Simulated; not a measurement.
Molecular dynamics of ZrNH3ClF3 (part 1 of 4)

ZrNH3ClF3, computed with RKS PBE0-D4/def2-SVP.

It belongs to a series of runs on one base structure; here: dynamics from the highest image of the converged band. Figures and captions count atoms from 1; the log counts them from 0 in places.

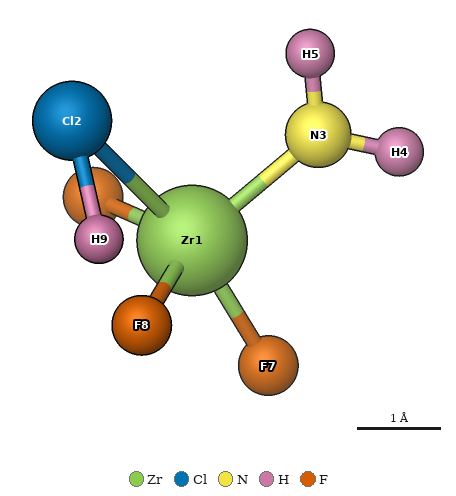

*The input geometry (ball-and-stick view, seen at a tilt; atoms are numbered from 1 in the order of the input). Sticks mark near contacts.*

Bond lengths as drawn: Cl–H 1.50 Å, Cl–Zr 2.72 Å, F–Zr 1.89 to 2.11 Å, H–N 1.02 Å and N–Zr 2.00 Å.

Key numbers:

```tsv
quantity	value
outcome	finished
mean temperature over the second half	152 K
trajectory	200 steps, 100 fs
ensemble	nve
temperature in the input	100.0 K
time step	0.5 fs
potential energy (last step)	−23475.6212 eV
mean-field energy (last step)	−23475.4411 eV
largest force (length of the vector) (last step)	1.043 eV/Å
hardware	4 threads of Arm Neoverse V2, 24 GiB of memory available, shared host
wall time	7.3 min (CPU time 28 min)
peak memory	0.3 GiB
```

Notes:

So short a trajectory is not equilibrated.

The input:
```yaml
crystal:
  periodic: [false, false, false]
  atoms:
    - { symbol: Zr, position_ang: [-0.3242, 0.06478, -0.277517] }
    - { symbol: Cl, position_ang: [-0.130699, 1.143971, 2.214103] }
    - { symbol: "N", position_ang: [1.653042, -0.217529, -0.310157] }
    - { symbol: H, position_ang: [2.144256, -0.901418, -0.882414] }
    - { symbol: H, position_ang: [2.32587, 0.34491, 0.207693] }
    - { symbol: F, position_ang: [-0.814722, 1.764301, -0.975404] }
    - { symbol: F, position_ang: [-0.860022, -1.187797, -1.593324] }
    - { symbol: F, position_ang: [-1.395256, -0.922082, 1.24614] }
    - { symbol: H, position_ang: [-0.954869, -0.089135, 2.01198] }
basis:
  gaussian: { orbitals: def2-SVP }
hamiltonian:
  xc: pbe0
  dispersion: d4
md:
  timestep: 0.5
  n_steps: 200
  ensemble: nve
  temperature: 100.0
  initial_velocities: maxwell_boltzmann
  seed: 8402
```

Command:
```bash
dft run input.yaml --threads 4 --pin off --max-ram 5120MiB --backend cpu --events-out ev --progress --plain --runs-dir out
```

Output:
```
Engine: dft, aarch64-unknown-linux-gnu
Functional definition: PBE0
  parameter a = 0.25
  parameter kappa = 0.804
  parameter beta = 0.06672455060314922
  exchange = (1 - a)*pbe_x(kappa = kappa, mu = beta*pi^2/3) + a*exact_x
  correlation = pbe_c(beta = beta)
1264 factors; integrals over basis functions are off by at most 3.0e-4 eV
mean field evaluation 1: about -23464.6837 eV, gradient 7.6e1 eV
mean field evaluation 2: about -23418.0555 eV, gradient 1.7e2 eV
mean field evaluation 4: about -23475.1740 eV, gradient 8.8e0 eV
mean field evaluation 8: about -23475.3558 eV, gradient 4.8e-1 eV
mean field evaluation 16: about -23475.3564 eV, gradient 1.2e-4 eV
mean field -23475.35637174 eV, -862.7034344933 hartree, gradient 5.5e-5 eV, S^2 0.000000; 0 other end points of the search recorded, 0 dependent functions left out
the calculation of the forces begins
reference -23475.35643676 eV, -862.7034368830 hartree; 33, 33 occupied and 87, 87 virtual orbitals, 1264 factors
md step     0: t =     0.00 fs  T =   100.0 K  F+E_penalty+E_count = -23475.53728320 eV  E_kin = 0.090482 eV  conserved = -23475.44680120 eV  (30 SCF iters)
these checks for a lower state are left out or cut short: starts, cluster_reference, orbital_swaps, neighbouring_geometries, increment
1264 factors; integrals over basis functions are off by at most 3.0e-4 eV
mean field -23475.35378327 eV, -862.7033393690 hartree, gradient 1.6e-5 eV, S^2 0.000000; 0 other end points of the search recorded, 0 dependent functions left out
the calculation of the forces begins
reference -23475.35384828 eV, -862.7033417579 hartree; 33, 33 occupied and 87, 87 virtual orbitals, 1264 factors
md step     1: t =     0.50 fs  T =    97.1 K  F+E_penalty+E_count = -23475.53456381 eV  E_kin = 0.087848 eV  conserved = -23475.44671578 eV  (26 SCF iters, 3 dispersion substeps)
[... from here on the SCF iterations and repeated set-up lines of each step are left out, up to the last step ...]
md step     2: t =     1.00 fs  T =    89.4 K  F+E_penalty+E_count = -23475.52745067 eV  E_kin = 0.080920 eV  conserved = -23475.44653114 eV  (26 SCF iters, 3 dispersion substeps)
md step     3: t =     1.50 fs  T =    80.1 K  F+E_penalty+E_count = -23475.51878747 eV  E_kin = 0.072460 eV  conserved = -23475.44632764 eV  (27 SCF iters, 3 dispersion substeps)
md step     4: t =     2.00 fs  T =    72.5 K  F+E_penalty+E_count = -23475.51175437 eV  E_kin = 0.065576 eV  conserved = -23475.44617825 eV  (27 SCF iters, 3 dispersion substeps)
md step     5: t =     2.50 fs  T =    69.2 K  F+E_penalty+E_count = -23475.50870432 eV  E_kin = 0.062574 eV  conserved = -23475.44612985 eV  (27 SCF iters, 3 dispersion substeps)
md step     6: t =     3.00 fs  T =    71.0 K  F+E_penalty+E_count = -23475.51040093 eV  E_kin = 0.064204 eV  conserved = -23475.44619680 eV  (27 SCF iters, 3 dispersion substeps)
md step     7: t =     3.50 fs  T =    76.7 K  F+E_penalty+E_count = -23475.51578711 eV  E_kin = 0.069428 eV  conserved = -23475.44635880 eV  (27 SCF iters, 3 dispersion substeps)
md step     8: t =     4.00 fs  T =    83.7 K  F+E_penalty+E_count = -23475.52231645 eV  E_kin = 0.075753 eV  conserved = -23475.44656356 eV  (27 SCF iters, 3 dispersion substeps)
md step     9: t =     4.50 fs  T =    88.5 K  F+E_penalty+E_count = -23475.52680464 eV  E_kin = 0.080070 eV  conserved = -23475.44673442 eV  (28 SCF iters, 3 dispersion substeps)
md step    10: t =     5.00 fs  T =    88.3 K  F+E_penalty+E_count = -23475.52664772 eV  E_kin = 0.079856 eV  conserved = -23475.44679199 eV  (28 SCF iters, 3 dispersion substeps)
md step    11: t =     5.50 fs  T =    82.2 K  F+E_penalty+E_count = -23475.52104653 eV  E_kin = 0.074356 eV  conserved = -23475.44669081 eV  (28 SCF iters, 3 dispersion substeps)
md step    12: t =     6.00 fs  T =    72.1 K  F+E_penalty+E_count = -23475.51166382 eV  E_kin = 0.065206 eV  conserved = -23475.44645809 eV  (28 SCF iters, 3 dispersion substeps)
md step    13: t =     6.50 fs  T =    61.8 K  F+E_penalty+E_count = -23475.50214929 eV  E_kin = 0.055947 eV  conserved = -23475.44620214 eV  (27 SCF iters, 3 dispersion substeps)
md step    14: t =     7.00 fs  T =    55.7 K  F+E_penalty+E_count = -23475.49645525 eV  E_kin = 0.050393 eV  conserved = -23475.44606245 eV  (27 SCF iters, 3 dispersion substeps)
md step    15: t =     7.50 fs  T =    55.9 K  F+E_penalty+E_count = -23475.49672421 eV  E_kin = 0.050604 eV  conserved = -23475.44612034 eV  (26 SCF iters, 3 dispersion substeps)
md step    16: t =     8.00 fs  T =    61.6 K  F+E_penalty+E_count = -23475.50207014 eV  E_kin = 0.055730 eV  conserved = -23475.44634032 eV  (26 SCF iters, 3 dispersion substeps)
md step    17: t =     8.50 fs  T =    69.1 K  F+E_penalty+E_count = -23475.50910546 eV  E_kin = 0.062508 eV  conserved = -23475.44659705 eV  (27 SCF iters, 3 dispersion substeps)
md step    18: t =     9.00 fs  T =    74.1 K  F+E_penalty+E_count = -23475.51383001 eV  E_kin = 0.067070 eV  conserved = -23475.44676019 eV  (27 SCF iters, 3 dispersion substeps)
md step    19: t =     9.50 fs  T =    73.9 K  F+E_penalty+E_count = -23475.51362738 eV  E_kin = 0.066860 eV  conserved = -23475.44676696 eV  (27 SCF iters, 3 dispersion substeps)
md step    20: t =    10.00 fs  T =    68.1 K  F+E_penalty+E_count = -23475.50827906 eV  E_kin = 0.061643 eV  conserved = -23475.44663584 eV  (27 SCF iters, 3 dispersion substeps)
md step    21: t =    10.50 fs  T =    58.9 K  F+E_penalty+E_count = -23475.49973771 eV  E_kin = 0.053302 eV  conserved = -23475.44643586 eV  (27 SCF iters, 3 dispersion substeps)
md step    22: t =    11.00 fs  T =    49.5 K  F+E_penalty+E_count = -23475.49107935 eV  E_kin = 0.044832 eV  conserved = -23475.44624784 eV  (31 SCF iters, 3 dispersion substeps)
md step    23: t =    11.50 fs  T =    43.2 K  F+E_penalty+E_count = -23475.48523583 eV  E_kin = 0.039100 eV  conserved = -23475.44613594 eV  (26 SCF iters, 3 dispersion substeps)
md step    24: t =    12.00 fs  T =    41.8 K  F+E_penalty+E_count = -23475.48396206 eV  E_kin = 0.037827 eV  conserved = -23475.44613457 eV  (26 SCF iters, 3 dispersion substeps)
md step    25: t =    12.50 fs  T =    45.3 K  F+E_penalty+E_count = -23475.48727263 eV  E_kin = 0.041027 eV  conserved = -23475.44624532 eV  (26 SCF iters, 3 dispersion substeps)
md step    26: t =    13.00 fs  T =    51.9 K  F+E_penalty+E_count = -23475.49343006 eV  E_kin = 0.046996 eV  conserved = -23475.44643371 eV  (27 SCF iters, 3 dispersion substeps)
md step    27: t =    13.50 fs  T =    58.4 K  F+E_penalty+E_count = -23475.49950232 eV  E_kin = 0.052868 eV  conserved = -23475.44663476 eV  (27 SCF iters, 3 dispersion substeps)
md step    28: t =    14.00 fs  T =    61.5 K  F+E_penalty+E_count = -23475.50240742 eV  E_kin = 0.055642 eV  conserved = -23475.44676581 eV  (27 SCF iters, 3 dispersion substeps)
md step    29: t =    14.50 fs  T =    59.1 K  F+E_penalty+E_count = -23475.50020860 eV  E_kin = 0.053452 eV  conserved = -23475.44675620 eV  (27 SCF iters, 3 dispersion substeps)
md step    30: t =    15.00 fs  T =    51.5 K  F+E_penalty+E_count = -23475.49317921 eV  E_kin = 0.046590 eV  conserved = -23475.44658912 eV  (27 SCF iters, 3 dispersion substeps)
md step    31: t =    15.50 fs  T =    41.6 K  F+E_penalty+E_count = -23475.48400371 eV  E_kin = 0.037672 eV  conserved = -23475.44633135 eV  (27 SCF iters, 3 dispersion substeps)
md step    32: t =    16.00 fs  T =    33.8 K  F+E_penalty+E_count = -23475.47670566 eV  E_kin = 0.030591 eV  conserved = -23475.44611490 eV  (26 SCF iters, 3 dispersion substeps)
md step    33: t =    16.50 fs  T =    31.6 K  F+E_penalty+E_count = -23475.47462648 eV  E_kin = 0.028565 eV  conserved = -23475.44606125 eV  (27 SCF iters, 3 dispersion substeps)
md step    34: t =    17.00 fs  T =    35.8 K  F+E_penalty+E_count = -23475.47859480 eV  E_kin = 0.032396 eV  conserved = -23475.44619863 eV  (26 SCF iters, 3 dispersion substeps)
md step    35: t =    17.50 fs  T =    44.3 K  F+E_penalty+E_count = -23475.48650041 eV  E_kin = 0.040057 eV  conserved = -23475.44644365 eV  (26 SCF iters, 3 dispersion substeps)
md step    36: t =    18.00 fs  T =    52.9 K  F+E_penalty+E_count = -23475.49454076 eV  E_kin = 0.047878 eV  conserved = -23475.44666315 eV  (26 SCF iters, 3 dispersion substeps)
md step    37: t =    18.50 fs  T =    58.0 K  F+E_penalty+E_count = -23475.49924432 eV  E_kin = 0.052487 eV  conserved = -23475.44675772 eV  (26 SCF iters, 3 dispersion substeps)
md step    38: t =    19.00 fs  T =    57.8 K  F+E_penalty+E_count = -23475.49902914 eV  E_kin = 0.052326 eV  conserved = -23475.44670349 eV  (26 SCF iters, 3 dispersion substeps)
md step    39: t =    19.50 fs  T =    53.1 K  F+E_penalty+E_count = -23475.49462515 eV  E_kin = 0.048082 eV  conserved = -23475.44654301 eV  (26 SCF iters, 3 dispersion substeps)
md step    40: t =    20.00 fs  T =    46.5 K  F+E_penalty+E_count = -23475.48846045 eV  E_kin = 0.042111 eV  conserved = -23475.44634974 eV  (26 SCF iters, 3 dispersion substeps)
md step    41: t =    20.50 fs  T =    41.3 K  F+E_penalty+E_count = -23475.48352631 eV  E_kin = 0.037331 eV  conserved = -23475.44619571 eV  (26 SCF iters, 3 dispersion substeps)
md step    42: t =    21.00 fs  T =    39.9 K  F+E_penalty+E_count = -23475.48223133 eV  E_kin = 0.036099 eV  conserved = -23475.44613202 eV  (26 SCF iters, 3 dispersion substeps)
md step    43: t =    21.50 fs  T =    43.5 K  F+E_penalty+E_count = -23475.48557600 eV  E_kin = 0.039396 eV  conserved = -23475.44617951 eV  (26 SCF iters, 3 dispersion substeps)
md step    44: t =    22.00 fs  T =    51.4 K  F+E_penalty+E_count = -23475.49281385 eV  E_kin = 0.046489 eV  conserved = -23475.44632534 eV  (26 SCF iters, 3 dispersion substeps)
md step    45: t =    22.50 fs  T =    60.9 K  F+E_penalty+E_count = -23475.50166463 eV  E_kin = 0.055142 eV  conserved = -23475.44652284 eV  (27 SCF iters, 3 dispersion substeps)
md step    46: t =    23.00 fs  T =    68.9 K  F+E_penalty+E_count = -23475.50907035 eV  E_kin = 0.062372 eV  conserved = -23475.44669861 eV  (31 SCF iters, 3 dispersion substeps)
md step    47: t =    23.50 fs  T =    72.5 K  F+E_penalty+E_count = -23475.51235936 eV  E_kin = 0.065586 eV  conserved = -23475.44677323 eV  (27 SCF iters, 3 dispersion substeps)
md step    48: t =    24.00 fs  T =    70.5 K  F+E_penalty+E_count = -23475.51046984 eV  E_kin = 0.063772 eV  conserved = -23475.44669778 eV  (27 SCF iters, 3 dispersion substeps)
md step    49: t =    24.50 fs  T =    64.3 K  F+E_penalty+E_count = -23475.50466301 eV  E_kin = 0.058171 eV  conserved = -23475.44649242 eV  (27 SCF iters, 3 dispersion substeps)
md step    50: t =    25.00 fs  T =    57.4 K  F+E_penalty+E_count = -23475.49816412 eV  E_kin = 0.051910 eV  conserved = -23475.44625440 eV  (26 SCF iters, 3 dispersion substeps)
md step    51: t =    25.50 fs  T =    53.6 K  F+E_penalty+E_count = -23475.49464928 eV  E_kin = 0.048537 eV  conserved = -23475.44611232 eV  (26 SCF iters, 3 dispersion substeps)
md step    52: t =    26.00 fs  T =    55.4 K  F+E_penalty+E_count = -23475.49629856 eV  E_kin = 0.050154 eV  conserved = -23475.44614443 eV  (26 SCF iters, 3 dispersion substeps)
md step    53: t =    26.50 fs  T =    62.2 K  F+E_penalty+E_count = -23475.50262010 eV  E_kin = 0.056294 eV  conserved = -23475.44632660 eV  (26 SCF iters, 3 dispersion substeps)
md step    54: t =    27.00 fs  T =    71.0 K  F+E_penalty+E_count = -23475.51080613 eV  E_kin = 0.064252 eV  conserved = -23475.44655406 eV  (26 SCF iters, 3 dispersion substeps)
md step    55: t =    27.50 fs  T =    78.0 K  F+E_penalty+E_count = -23475.51731216 eV  E_kin = 0.070599 eV  conserved = -23475.44671266 eV  (26 SCF iters, 3 dispersion substeps)
md step    56: t =    28.00 fs  T =    80.5 K  F+E_penalty+E_count = -23475.51961177 eV  E_kin = 0.072872 eV  conserved = -23475.44674001 eV  (26 SCF iters, 3 dispersion substeps)
md step    57: t =    28.50 fs  T =    78.0 K  F+E_penalty+E_count = -23475.51719961 eV  E_kin = 0.070559 eV  conserved = -23475.44664077 eV  (26 SCF iters, 3 dispersion substeps)
md step    58: t =    29.00 fs  T =    71.9 K  F+E_penalty+E_count = -23475.51156154 eV  E_kin = 0.065094 eV  conserved = -23475.44646759 eV  (26 SCF iters, 3 dispersion substeps)
md step    59: t =    29.50 fs  T =    65.3 K  F+E_penalty+E_count = -23475.50537806 eV  E_kin = 0.059088 eV  conserved = -23475.44629025 eV  (26 SCF iters, 3 dispersion substeps)
md step    60: t =    30.00 fs  T =    61.1 K  F+E_penalty+E_count = -23475.50142754 eV  E_kin = 0.055257 eV  conserved = -23475.44617084 eV  (26 SCF iters, 3 dispersion substeps)
md step    61: t =    30.50 fs  T =    61.3 K  F+E_penalty+E_count = -23475.50159140 eV  E_kin = 0.055443 eV  conserved = -23475.44614855 eV  (26 SCF iters, 3 dispersion substeps)
md step    62: t =    31.00 fs  T =    66.3 K  F+E_penalty+E_count = -23475.50621913 eV  E_kin = 0.059987 eV  conserved = -23475.44623240 eV  (26 SCF iters, 3 dispersion substeps)
md step    63: t =    31.50 fs  T =    74.7 K  F+E_penalty+E_count = -23475.51398788 eV  E_kin = 0.067590 eV  conserved = -23475.44639743 eV  (27 SCF iters, 3 dispersion substeps)
md step    64: t =    32.00 fs  T =    83.7 K  F+E_penalty+E_count = -23475.52230866 eV  E_kin = 0.075721 eV  conserved = -23475.44658744 eV  (27 SCF iters, 3 dispersion substeps)
md step    65: t =    32.50 fs  T =    90.1 K  F+E_penalty+E_count = -23475.52822829 eV  E_kin = 0.081501 eV  conserved = -23475.44672686 eV  (27 SCF iters, 3 dispersion substeps)
md step    66: t =    33.00 fs  T =    91.6 K  F+E_penalty+E_count = -23475.52961405 eV  E_kin = 0.082866 eV  conserved = -23475.44674785 eV  (28 SCF iters, 3 dispersion substeps)
md step    67: t =    33.50 fs  T =    87.9 K  F+E_penalty+E_count = -23475.52618717 eV  E_kin = 0.079560 eV  conserved = -23475.44662750 eV  (28 SCF iters, 3 dispersion substeps)
md step    68: t =    34.00 fs  T =    81.1 K  F+E_penalty+E_count = -23475.51983888 eV  E_kin = 0.073424 eV  conserved = -23475.44641474 eV  (27 SCF iters, 3 dispersion substeps)
md step    69: t =    34.50 fs  T =    74.8 K  F+E_penalty+E_count = -23475.51385329 eV  E_kin = 0.067637 eV  conserved = -23475.44621657 eV  (27 SCF iters, 3 dispersion substeps)
md step    70: t =    35.00 fs  T =    72.0 K  F+E_penalty+E_count = -23475.51126875 eV  E_kin = 0.065129 eV  conserved = -23475.44613974 eV  (31 SCF iters, 3 dispersion substeps)
md step    71: t =    35.50 fs  T =    74.1 K  F+E_penalty+E_count = -23475.51326952 eV  E_kin = 0.067048 eV  conserved = -23475.44622188 eV  (26 SCF iters, 3 dispersion substeps)
md step    72: t =    36.00 fs  T =    79.8 K  F+E_penalty+E_count = -23475.51860871 eV  E_kin = 0.072198 eV  conserved = -23475.44641107 eV  (26 SCF iters, 3 dispersion substeps)
md step    73: t =    36.50 fs  T =    86.0 K  F+E_penalty+E_count = -23475.52437908 eV  E_kin = 0.077774 eV  conserved = -23475.44660480 eV  (26 SCF iters, 3 dispersion substeps)
md step    74: t =    37.00 fs  T =    89.4 K  F+E_penalty+E_count = -23475.52756564 eV  E_kin = 0.080853 eV  conserved = -23475.44671261 eV  (26 SCF iters, 3 dispersion substeps)
md step    75: t =    37.50 fs  T =    88.1 K  F+E_penalty+E_count = -23475.52644871 eV  E_kin = 0.079752 eV  conserved = -23475.44669659 eV  (26 SCF iters, 3 dispersion substeps)
md step    76: t =    38.00 fs  T =    82.5 K  F+E_penalty+E_count = -23475.52122361 eV  E_kin = 0.074648 eV  conserved = -23475.44657540 eV  (27 SCF iters, 3 dispersion substeps)
md step    77: t =    38.50 fs  T =    74.4 K  F+E_penalty+E_count = -23475.51374350 eV  E_kin = 0.067340 eV  conserved = -23475.44640398 eV  (27 SCF iters, 3 dispersion substeps)
md step    78: t =    39.00 fs  T =    66.8 K  F+E_penalty+E_count = -23475.50667529 eV  E_kin = 0.060428 eV  conserved = -23475.44624741 eV  (27 SCF iters, 3 dispersion substeps)
md step    79: t =    39.50 fs  T =    62.2 K  F+E_penalty+E_count = -23475.50247359 eV  E_kin = 0.056314 eV  conserved = -23475.44615963 eV  (26 SCF iters, 3 dispersion substeps)
md step    80: t =    40.00 fs  T =    62.3 K  F+E_penalty+E_count = -23475.50251688 eV  E_kin = 0.056346 eV  conserved = -23475.44617091 eV  (26 SCF iters, 3 dispersion substeps)
md step    81: t =    40.50 fs  T =    66.7 K  F+E_penalty+E_count = -23475.50662770 eV  E_kin = 0.060348 eV  conserved = -23475.44627979 eV  (26 SCF iters, 3 dispersion substeps)
md step    82: t =    41.00 fs  T =    73.7 K  F+E_penalty+E_count = -23475.51309989 eV  E_kin = 0.066648 eV  conserved = -23475.44645204 eV  (27 SCF iters, 3 dispersion substeps)
md step    83: t =    41.50 fs  T =    80.3 K  F+E_penalty+E_count = -23475.51925472 eV  E_kin = 0.072629 eV  conserved = -23475.44662559 eV  (27 SCF iters, 3 dispersion substeps)
md step    84: t =    42.00 fs  T =    83.7 K  F+E_penalty+E_count = -23475.52242892 eV  E_kin = 0.075702 eV  conserved = -23475.44672722 eV  (27 SCF iters, 3 dispersion substeps)
md step    85: t =    42.50 fs  T =    82.2 K  F+E_penalty+E_count = -23475.52111324 eV  E_kin = 0.074411 eV  conserved = -23475.44670261 eV  (27 SCF iters, 3 dispersion substeps)
md step    86: t =    43.00 fs  T =    76.5 K  F+E_penalty+E_count = -23475.51576651 eV  E_kin = 0.069216 eV  conserved = -23475.44655054 eV  (27 SCF iters, 3 dispersion substeps)
md step    87: t =    43.50 fs  T =    69.0 K  F+E_penalty+E_count = -23475.50879538 eV  E_kin = 0.062458 eV  conserved = -23475.44633773 eV  (27 SCF iters, 3 dispersion substeps)
md step    88: t =    44.00 fs  T =    63.4 K  F+E_penalty+E_count = -23475.50350521 eV  E_kin = 0.057333 eV  conserved = -23475.44617222 eV  (27 SCF iters, 3 dispersion substeps)
md step    89: t =    44.50 fs  T =    62.2 K  F+E_penalty+E_count = -23475.50244775 eV  E_kin = 0.056306 eV  conserved = -23475.44614179 eV  (26 SCF iters, 3 dispersion substeps)
md step    90: t =    45.00 fs  T =    66.1 K  F+E_penalty+E_count = -23475.50608911 eV  E_kin = 0.059829 eV  conserved = -23475.44625989 eV  (26 SCF iters, 3 dispersion substeps)
md step    91: t =    45.50 fs  T =    73.1 K  F+E_penalty+E_count = -23475.51260036 eV  E_kin = 0.066140 eV  conserved = -23475.44646039 eV  (27 SCF iters, 3 dispersion substeps)
md step    92: t =    46.00 fs  T =    79.8 K  F+E_penalty+E_count = -23475.51885502 eV  E_kin = 0.072213 eV  conserved = -23475.44664152 eV  (27 SCF iters, 3 dispersion substeps)
md step    93: t =    46.50 fs  T =    83.2 K  F+E_penalty+E_count = -23475.52198673 eV  E_kin = 0.075264 eV  conserved = -23475.44672283 eV  (27 SCF iters, 3 dispersion substeps)
md step    94: t =    47.00 fs  T =    81.8 K  F+E_penalty+E_count = -23475.52065102 eV  E_kin = 0.073973 eV  conserved = -23475.44667814 eV  (31 SCF iters, 3 dispersion substeps)
md step    95: t =    47.50 fs  T =    76.2 K  F+E_penalty+E_count = -23475.51546396 eV  E_kin = 0.068928 eV  conserved = -23475.44653586 eV  (27 SCF iters, 3 dispersion substeps)
md step    96: t =    48.00 fs  T =    68.8 K  F+E_penalty+E_count = -23475.50858939 eV  E_kin = 0.062232 eV  conserved = -23475.44635691 eV  (27 SCF iters, 3 dispersion substeps)
md step    97: t =    48.50 fs  T =    62.5 K  F+E_penalty+E_count = -23475.50279756 eV  E_kin = 0.056590 eV  conserved = -23475.44620789 eV  (26 SCF iters, 3 dispersion substeps)
```
